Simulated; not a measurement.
# Simulated STM of H-type MoTe2, 2 layers, 3R stacking, part 2 of 3

Aim: Tersoff-Hamann images and vacuum spectra of H-type MoTe2, 2 layers, 3R stacking.

Plane-wave DFT, r2SCAN-D4, built-in PAW (the session's first sound run).

So far. Step 2 (Relaxation): The lattice constant a goes from 3.550 to 3.548 Å.

### Step 3. Band densities for the images

This step: plane-wave DFT, r2SCAN-D4, built-in PAW; Tersoff-Hamann images.

In the Tersoff-Hamann model the current follows the density of the states between the Fermi level and the bias, at the tip's place. That density is a faint tail, so the mesh is dense, empty bands are added and converged tightly, and narrow windows give the spectrum.

The cell differs from the one that the last finished run ended in (c 52.648 → 27.737 Å).

Contents of input.yaml:

```yaml
crystal:
  lattice:
    - [3.547991312, 0.0, 0.0]
    - [-1.773995656, 3.0726506086, 0.0]
    - [0.0, 0.0, 27.7370638607]
  atoms:
    - { symbol: Te, position: [0.3333333333, 0.6666666667, 0.3064491628] }
    - { symbol: Mo, position: [0.0, 0.0, 0.3710443602] }
    - { symbol: Te, position: [0.3333333333, 0.6666666667, 0.4355813158] }
    - { symbol: Te, position: [0.6666666667, 0.3333333333, 0.5644059047] }
    - { symbol: Mo, position: [0.3333333333, 0.6666666667, 0.6290064812] }
    - { symbol: Te, position: [0.6666666667, 0.3333333333, 0.6935508372] }
kpoints:
  mp_grid: { grid: [18, 18, 1] }
hamiltonian:
  xc: r2scan
  dispersion: d4
scf:
  occupations: { method: fermi_dirac, width: 0.05 }
  convergence: { dr2_threshold: 1.0e-09 }
  n_extra_bands: 13
efield:
  axis: 3
  dipole_correction: true
  ramp_position: 0.97
  ramp_width: 0.06
output:
  band_densities:
    - { e_range: [-0.8, 0] }
    - { e_range: [-2.0, 0] }
    - { e_range: [-3.0, 0] }
    - { e_range: [0, 0.8] }
    - { e_range: [0, 2.0] }
    - { e_range: [0, 3.0] }
    - { e_range: [-3.0, -2.8] }
    - { e_range: [-2.8, -2.6] }
    - { e_range: [-2.6, -2.4] }
    - { e_range: [-2.4, -2.2] }
    - { e_range: [-2.2, -2.0] }
    - { e_range: [-2.0, -1.8] }
    - { e_range: [-1.8, -1.6] }
    - { e_range: [-1.6, -1.4] }
    - { e_range: [-1.4, -1.2] }
    - { e_range: [-1.2, -1.0] }
    - { e_range: [-1.0, -0.8] }
    - { e_range: [-0.8, -0.6] }
    - { e_range: [-0.6, -0.4] }
    - { e_range: [-0.4, -0.2] }
    - { e_range: [-0.2, 0.0] }
    - { e_range: [0.0, 0.2] }
    - { e_range: [0.2, 0.4] }
    - { e_range: [0.4, 0.6] }
    - { e_range: [0.6, 0.8] }
    - { e_range: [0.8, 1.0] }
    - { e_range: [1.0, 1.2] }
    - { e_range: [1.2, 1.4] }
    - { e_range: [1.4, 1.6] }
    - { e_range: [1.6, 1.8] }
    - { e_range: [1.8, 2.0] }
    - { e_range: [2.0, 2.2] }
    - { e_range: [2.2, 2.4] }
    - { e_range: [2.4, 2.6] }
    - { e_range: [2.6, 2.8] }
    - { e_range: [2.8, 3.0] }
  band_residual_tolerance: 0.0001
  dos: { projected: true, e_range: [-5, 4] }
  write_potential: true
  write_density: true
  volumetric_format: npy
```

Started as:

```sh
$ dft run input.yaml --threads 4 --pin off --max-ram 6144MiB --backend cpu --events-out ev --progress --plain --runs-dir out
```

Numbers of over 12 decimals in the logs are rounded to 6 here.

Output:

```text
[...]
Crystal: 6 atoms, lattice volume = 302.382 Å³
Basis set: ecut = 500 eV, 7733 PW (Γ), exchange–correlation on 108×108×864 points (64 copies of the dense FFT grid, shifted against one another)
Bands: 59, of which v1, the nominal top of the filled ones, is band 46 counted from 1 (45 counted from 0)
Symmetry: 6 space group operations
[...]
k-points: 37 of 324 (time reversal used)
[...]
SCF iter   1: F=—  HF=-37917.083907 eV  |F-HF|=—  |Δ(HF+E_count)|=         —  Δρ=5.69e-3  dr2=2.22e-1  dr2_τ=3.80e-2  ethr=1.77e-3  p=0.002 e·Å  D=1.10e-3 V/Å  ΔV_dip=-0.03 eV  dr2_dipole=2.04e-7  V_vac-E_F(+/−)=4.28/4.31 eV  ⟨swp⟩=10.4  Hψ=10142  notcnv=0  defer=39
efield: sawtooth ramp at fractional position 0.9700 (set: `efield.ramp_position`, or a place that a band, a saddle search or an elastic batch's reference lends), width 0.0600; the density the first Hamiltonian is built on has a dipole p = 0.002 e·Å; the dipole correction subtracts the counter field D = 1.10e-3 V/Å, which shifts the + side's vacuum level by -0.03 eV against the − side's; the planar-averaged density in the ramp window peaks in size at 2.9e-5 e/Å³
[...]
SCF iter   2: F=—  HF=-37917.150287 eV  |F-HF|=—  |Δ(HF+E_count)|=   6.64e-2  Δρ=4.55e-3  dr2=1.97e-1  dr2_τ=1.66e-2  ethr=2.41e-4  p=0.002 e·Å  D=9.45e-4 V/Å  ΔV_dip=-0.03 eV  dr2_dipole=4.11e-5  V_vac-E_F(+/−)=4.71/4.74 eV  ⟨swp⟩=3.0  Hψ=3694  notcnv=0  defer=173
[...]
SCF iter  15: F=-37917.140836 eV  HF=-37917.140836 eV  |F-HF|=6.91e-10  |Δ(HF+E_count)|=  1.82e-10  Δρ=1.01e-7  dr2=6.62e-10  dr2_τ=1.15e-12  ethr=1.00e-12  p=0.003 e·Å  D=1.85e-3 V/Å  ΔV_dip=-0.05 eV  dr2_dipole=3.37e-13  V_vac-E_F(+/−)=4.43/4.48 eV  ⟨swp⟩=6.3  Hψ=5741  notcnv=0
SCF 1 converged in 15 iterations: F = -37917.140836 eV  dr2 = 6.62e-10
[...]
NSCF: frozen V_eff on 10 k-points
efield: sawtooth ramp at fractional position 0.9700 (kept from the solve that this one continues, or follows in the run), width 0.0600; the density the first Hamiltonian is built on has a dipole p = 0.003 e·Å; the dipole correction subtracts the counter field D = 1.85e-3 V/Å, which shifts the + side's vacuum level by -0.05 eV against the − side's; the planar-averaged density in the ramp window peaks in size at 1.6e-7 e/Å³
[...]
SCF converged after 15 iterations
an eigenvalue changed by more than its tolerance at an iteration that met the thresholds in force, so the SCF went on 2 times, its first undamped step at iteration 14: the last check found none over its tolerance
Free energy (F): -37917.140836 eV
[...]
Internal energy: -37917.140834 eV  (E = F + TS)
E sigma→0 (E₀):  -37917.140835 eV
Entropy (-TS):   -0.000002 eV (-0.000 meV/atom)
Fermi energy:    4.099836 eV
Dipole field:    D = 0.001851 V/Å  (p = 0.003092 e·Å, saw-weighted, corrected)
Work function:   Φ+ = 4.4251 eV   Φ− = 4.4764 eV
Levels:          The Fermi level and band energies are counted from a zero that moves with the ramp; work functions are not
[...]
--- Band table (eV; the first three rows and the last of 37) ---
  k-point 0: bands = [... 42 lower, 2.5300, 2.5300, 2.9328, 3.5299, 6.6458, 6.6458, 6.7328, 6.7328, ... 9 higher]
  k-point 1: bands = [... 42 lower, 2.5139, 2.6543, 2.9409, 3.5173, 6.4730, 6.5556, 6.6763, 6.7339, ... 9 higher]
  k-point 2: bands = [... 42 lower, 2.5011, 2.7787, 2.9441, 3.4473, 6.1186, 6.1621, 6.2020, 6.3025, ... 9 higher]
  k-point 36: bands = [... 42 lower, 1.5907, 1.6687, 3.4776, 3.5350, 4.6328, 4.6760, 5.5045, 5.5419, ... 9 higher]
--- Band densities, each state counted as filled ---
  window                                       electrons  max residual (eV)  cut levels
  e_range: [-0.8, 0]                            0.623457             1.8e-6           0
  e_range: [-2, 0]                              7.401235             1.8e-6           0
  e_range: [-3, 0]                             13.419753             2.5e-6           0
  e_range: [0, 0.8]                             0.728395             1.1e-5           0
  e_range: [0, 2]                               9.456790             1.8e-5           0
  e_range: [0, 3]                              12.623457             1.4e-5           0
  e_range: [-3, -2.8]                           0.783951             2.5e-6           0
  e_range: [-2.8, -2.6]                         0.666667             2.5e-6           0
  e_range: [-2.6, -2.4]                         0.981481             1.7e-6           0
  e_range: [-2.4, -2.2]                         1.734568             1.8e-6           0
  e_range: [-2.2, -2]                           1.851852             1.6e-6           0
  e_range: [-2, -1.8]                           1.117284             1.7e-6           0
  e_range: [-1.8, -1.6]                         1.123457             1.7e-6           0
  e_range: [-1.6, -1.4]                         0.808642             1.1e-6           0
  e_range: [-1.4, -1.2]                         1.388889             1.3e-6           0
  e_range: [-1.2, -1]                           1.320988             1.7e-6           0
  e_range: [-1, -0.8]                           1.018519             1.7e-6           0
  e_range: [-0.8, -0.6]                         0.567901             1.8e-6           0
  e_range: [-0.6, -0.4]                         0.055556             1.4e-6           0
  e_range: [-0.4, -0.2]                         0.000000                  -           0
  e_range: [-0.2, 0]                            0.000000                  -           0
  e_range: [0, 0.2]                             0.000000                  -           0
  e_range: [0.2, 0.4]                           0.000000                  -           0
  e_range: [0.4, 0.6]                           0.024691             1.0e-5           0
  e_range: [0.6, 0.8]                           0.703704             1.1e-5           0
  e_range: [0.8, 1]                             1.703704             1.4e-5           0
  e_range: [1, 1.2]                             1.148148             1.0e-5           0
  e_range: [1.2, 1.4]                           2.074074             1.2e-5           0
  e_range: [1.4, 1.6]                           1.061728             1.4e-5           0
  e_range: [1.6, 1.8]                           1.333333             1.8e-5           0
  e_range: [1.8, 2]                             1.407407             1.4e-5           0
  e_range: [2, 2.2]                             0.765432             1.5e-5           0
  e_range: [2.2, 2.4]                           0.703704             1.8e-5           0
  e_range: [2.4, 2.6]                           0.530864             2.0e-5           0
  e_range: [2.6, 2.8]                           0.586420             1.3e-5           0
  e_range: [2.8, 3]                             0.580247             1.2e-5           0
```

Wall time 36 s (4 threads of Intel Xeon 6975P-C (Granite Rapids), shared host); peak memory 1.7 GiB.

This step gave:

```yaml
dipole_along_the_normal: 0.003092 e·Å
decay_constant_at_minus_0p8_v: 1.303 Å⁻¹
decay_constant_at_minus_2_v: 1.286 Å⁻¹
decay_constant_at_minus_3_v: 1.341 Å⁻¹
decay_constant_at_plus_0p8_v: 1.164 Å⁻¹
decay_constant_at_plus_2_v: 1.024 Å⁻¹
decay_constant_at_plus_3_v: 0.9856 Å⁻¹
step_between_the_vacuum_levels: -0.05133 eV
```

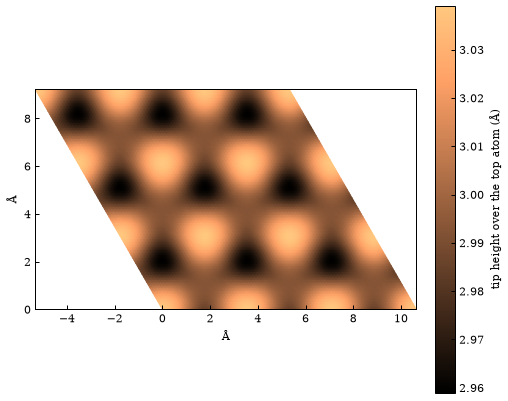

Tip height over the top atom over a1 and a2. Constant current at the density 3.967e-05 e/Å^3, sample bias +0.8 V. The cell is repeated, with its origin at the lower left corner.

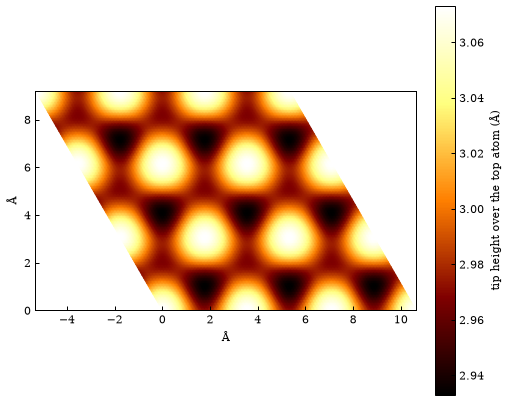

Tip height over the top atom over a1 and a2. Constant current at the density 6.185e-04 e/Å^3, sample bias +2 V. The cell is repeated, with its origin at the lower left corner.

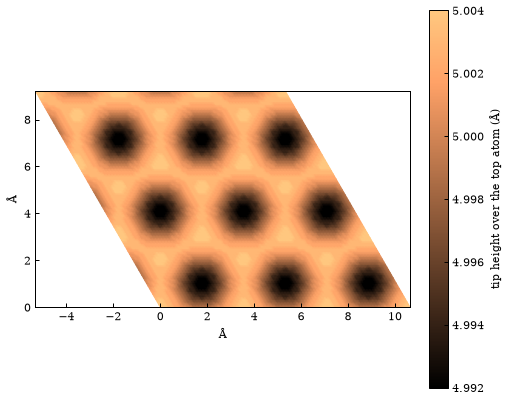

Tip height over the top atom over a1 and a2. Constant current at the density 1.673e-05 e/Å^3, sample bias +3 V. The cell is repeated, with its origin at the lower left corner.

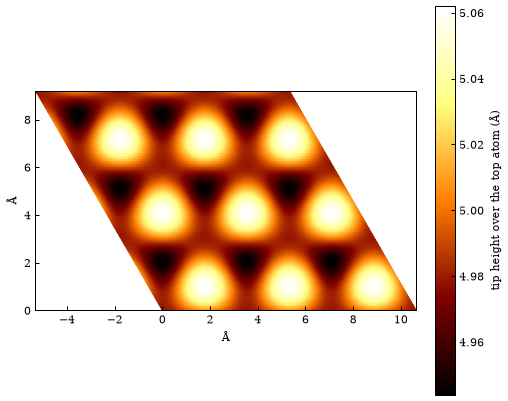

Tip height over the top atom over a1 and a2. Constant current at the density 1.823e-06 e/Å^3, sample bias -3 V. The cell is repeated, with its origin at the lower left corner.

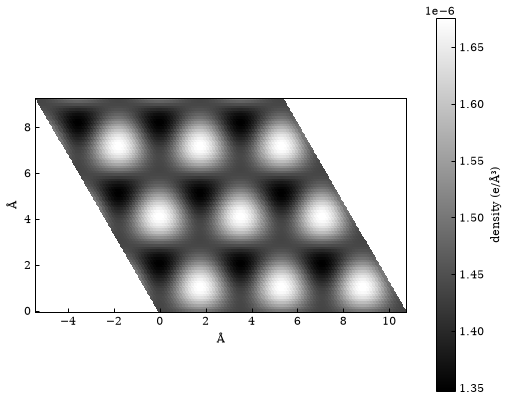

Density over a1 and a2. Constant height 5 Å over the top atom, sample bias -2 V. The cell is repeated, with its origin at the lower left corner.

Local density of states 4 A over the top atom against energy, zero at the Fermi level of the run, which the smearing sets inside the gap; values in e/(Å³ eV):

```tsv
energy (eV)	mean over the cell	over Te (atom 6)	over Mo (atom 5)
-2.90	4.1e-6	5.0e-6	3.8e-6
-2.50	6.3e-6	1.4e-5	2.0e-6
-2.10	1.1e-5	1.9e-5	6.0e-6
-1.50	1.7e-5	2.3e-5	1.3e-5
-1.10	1.5e-5	1.8e-5	1.4e-5
-0.70	3.7e-7	2.5e-7	1.0e-7
-0.30	0	0	0
-0.10	0	0	0
0.30	0	0	0
0.70	2.0e-5	1.9e-5	1.9e-5
1.10	3.0e-5	2.7e-5	3.2e-5
1.50	6.0e-5	5.5e-5	5.7e-5
2.10	5.4e-5	5.4e-5	5.2e-5
2.50	3.4e-5	3.7e-5	3.6e-5
2.90	2.7e-5	3.0e-5	3.0e-5
```

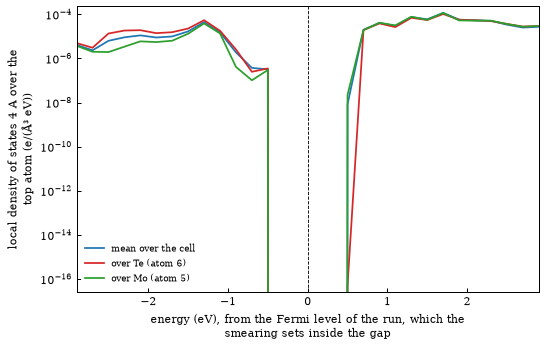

Local density of states 4 A over the top atom against energy.

States from 0 to 0.8 eV. Table of planar mean of the window's density by height over the top atom:

```tsv
height over the top atom (Å)	planar mean of the window's density (e/Å³)
1.50	8.2e-4
1.75	5.3e-4
2.00	3.3e-4
2.25	2.0e-4
2.50	1.2e-4
2.75	6.9e-5
3.00	4.0e-5
3.25	2.3e-5
3.50	1.3e-5
3.75	7.2e-6
4.00	4.0e-6
4.25	2.2e-6
4.50	1.2e-6
4.75	6.9e-7
5.00	3.8e-7
5.25	2.1e-7
5.50	1.2e-7
5.75	6.4e-8
6.00	3.5e-8
6.25	2.0e-8
6.50	1.1e-8
6.75	6.0e-9
```

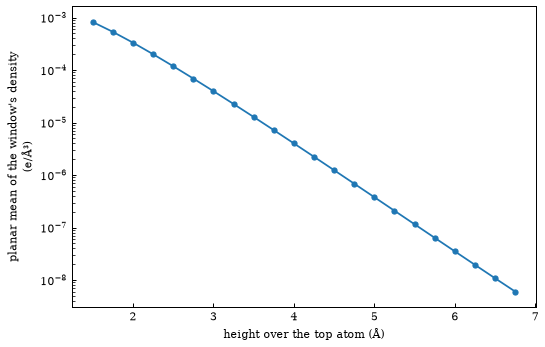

Planar mean of the window's density against height over the top atom.

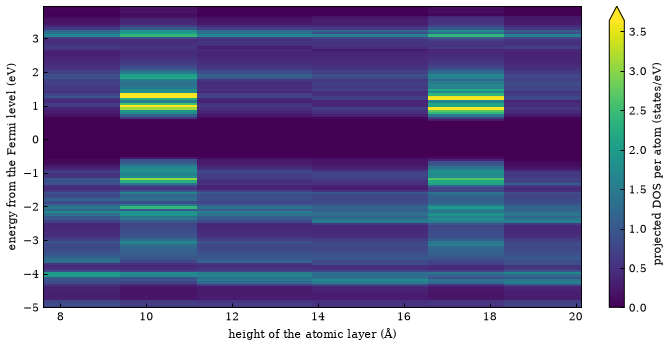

Projected DOS per atom over height of the atomic layer and energy from the Fermi level. Layers: Te Mo Te Te Mo Te from below.

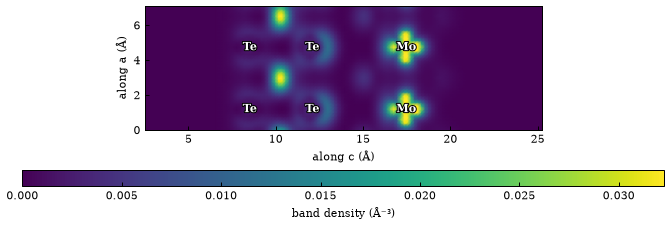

Band density in the ca plane at fractional y = 0.667, with atoms of Te and Mo within 0.2 Å of it. The far vacuum is left out of the map.

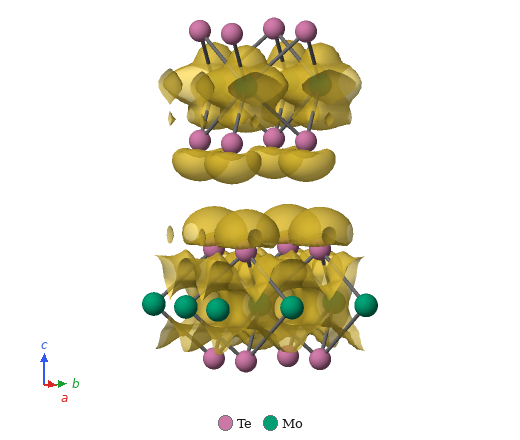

Surface of band density = 0.0049 Å⁻³, which holds about 70 % of the integral of its size. 2×2×1 cells are drawn. Bonds to atoms that aren't drawn are left out.

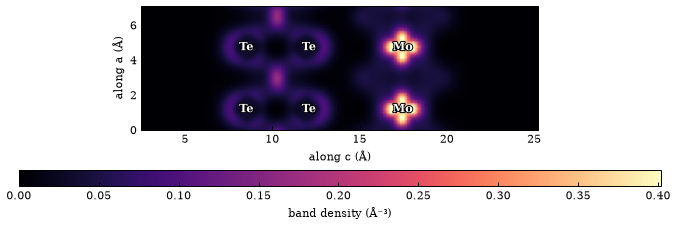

Band density in the ca plane at fractional y = 0.667, with atoms of Te and Mo within 0.2 Å of it. The far vacuum is left out of the map.

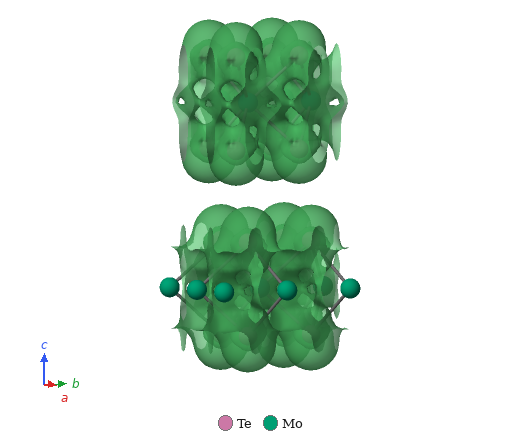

Surface of band density = 0.048 Å⁻³, which holds about 70 % of the integral of its size. 2×2×1 cells are drawn. Bonds to atoms that aren't drawn are left out.

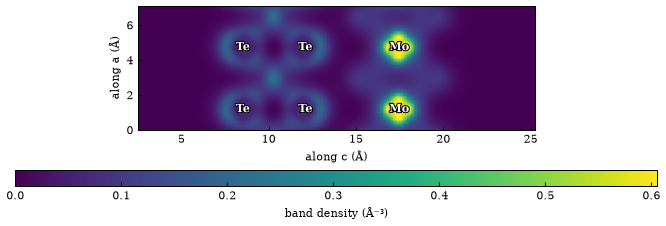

Band density in the ca plane at fractional y = 0.667, with atoms of Te and Mo within 0.2 Å of it. The far vacuum is left out of the map.

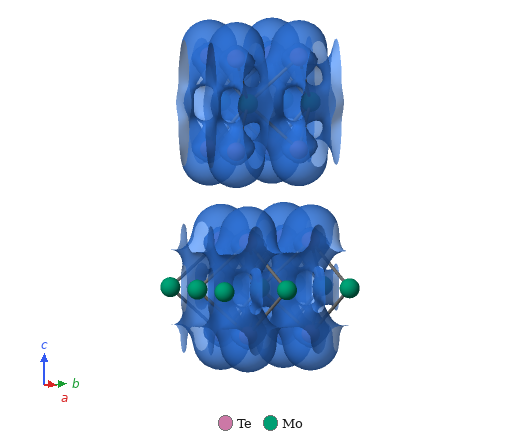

Surface of band density = 0.089 Å⁻³, which holds about 70 % of the integral of its size. 2×2×1 cells are drawn. Bonds to atoms that aren't drawn are left out.

Over the biases and setpoints the corrugation runs from 0.012 to 0.93 Å.

### Step 4. The same run with other settings

A run with a changed input: it repeats the earlier run that gave the images with kpoints.mp_grid.grid from [18, 18, 1] to [5, 5, 1]; its output block differs too.

input.yaml, the sections that differ from step 3:

```yaml
kpoints:
  mp_grid: { grid: [5, 5, 1] }
output:
  band_densities: [{ e_range: [-2.0, 0] }, { e_range: [0, 2.0] }]
  write_potential: true
  write_density: true
  volumetric_format: npy
# crystal, hamiltonian, scf, efield: as in step 3
```

Output:

```text
[...]
Crystal: 6 atoms, lattice volume = 302.382 Å³
Basis set: ecut = 500 eV, 7733 PW (Γ), exchange–correlation on 108×108×864 points (64 copies of the dense FFT grid, shifted against one another)
Bands: 59, of which v1, the nominal top of the filled ones, is band 46 counted from 1 (45 counted from 0)
Symmetry: 6 space group operations
[...]
k-points: 5 of 25 (time reversal used)
[...]
SCF iter   1: F=—  HF=-37917.079396 eV  |F-HF|=—  |Δ(HF+E_count)|=         —  Δρ=5.78e-3  dr2=2.34e-1  dr2_τ=3.85e-2  ethr=1.77e-3  p=0.002 e·Å  D=1.10e-3 V/Å  ΔV_dip=-0.03 eV  dr2_dipole=4.99e-9  V_vac-E_F(+/−)=4.30/4.33 eV  ⟨swp⟩=10.2  Hψ=1349  notcnv=0  defer=1
[...]
SCF iter  13: F=-37917.134558 eV  HF=-37917.134558 eV  |F-HF|=2.84e-10  |Δ(HF+E_count)|=  1.38e-10  Δρ=1.85e-7  dr2=3.56e-10  dr2_τ=1.81e-11  ethr=1.00e-12  p=0.003 e·Å  D=1.87e-3 V/Å  ΔV_dip=-0.05 eV  dr2_dipole=4.27e-13  V_vac-E_F(+/−)=4.43/4.48 eV  ⟨swp⟩=2.6  Hψ=713  notcnv=0
SCF 1 converged in 13 iterations: F = -37917.134558 eV  dr2 = 3.56e-10
[...]
SCF converged after 13 iterations
[...]
Free energy (F): -37917.134558 eV
[...]
Internal energy: -37917.134557 eV  (E = F + TS)
E sigma→0 (E₀):  -37917.134557 eV
Entropy (-TS):   -0.000002 eV (-0.000 meV/atom)
Fermi energy:    4.096335 eV
Dipole field:    D = 0.001872 V/Å  (p = 0.003128 e·Å, saw-weighted, corrected)
Work function:   Φ+ = 4.4260 eV   Φ− = 4.4779 eV
[...]
--- Band table (eV; the first three rows and the last of 5) ---
  k-point 0: bands = [... 42 lower, 2.5303, 2.5303, 2.9320, 3.5295, 6.6477, 6.6477, 6.7350, 6.7350, ... 9 higher]
  k-point 1: bands = [... 42 lower, 2.2828, 2.6724, 2.8186, 3.0783, 5.3223, 5.5359, 5.7961, 6.0064, ... 9 higher]
  k-point 2: bands = [... 42 lower, 2.5227, 2.6428, 2.8665, 2.9576, 5.0720, 5.1342, 5.1427, 5.3448, ... 9 higher]
  k-point 4: bands = [... 42 lower, 1.6706, 1.8078, 3.2966, 3.3633, 4.8686, 4.9177, 5.6653, 5.8011, ... 9 higher]
--- Band densities, each state counted as filled ---
  window                                       electrons  max residual (eV)  cut levels
  e_range: [-2, 0]                              7.760000             2.0e-6           0
  e_range: [0, 2]                              10.080000             2.1e-4           0
```

The job ended after 5.5 s (4 threads; peak memory 1.2 GiB).

```tsv
quantity	this run	earlier run	difference
dipole along the normal (e·Å)	0.003128	0.003092	3.6e-5
decay constant at -2 V (Å⁻¹)	1.300	1.286	0.014
corrugation at -2 V, setpoint from 3 Å (Å)	0.4686	0.4567	0.012
decay constant at +2 V (Å⁻¹)	1.012	1.024	-0.012
corrugation at +2 V, setpoint from 3 Å (Å)	0.1460	0.1413	0.0048
```

What moves beyond 0.01 in its unit (for the dipole 0.5 % and 5e-5 e·Å, for corrugations under 0.1 Å a tenth of their size): decay constant at -2 V (+0.014 Å⁻¹), decay constant at +2 V (-0.0123 Å⁻¹) and corrugation at -2 V, setpoint from 3 Å (+0.0119 Å).

The change shows in the results, which are not taken further.

(Continued in part 3 of 3.)

[Logs are printed without paths, hosts, clocks, repeated set-up lines and the standing remarks that a program may print on its own settings, such as how far it seeks lower states.]

[Hosts, paths, dates, database ids (printed as entryN), source tags and the programs' standing remarks are cut or masked in the printed files.]
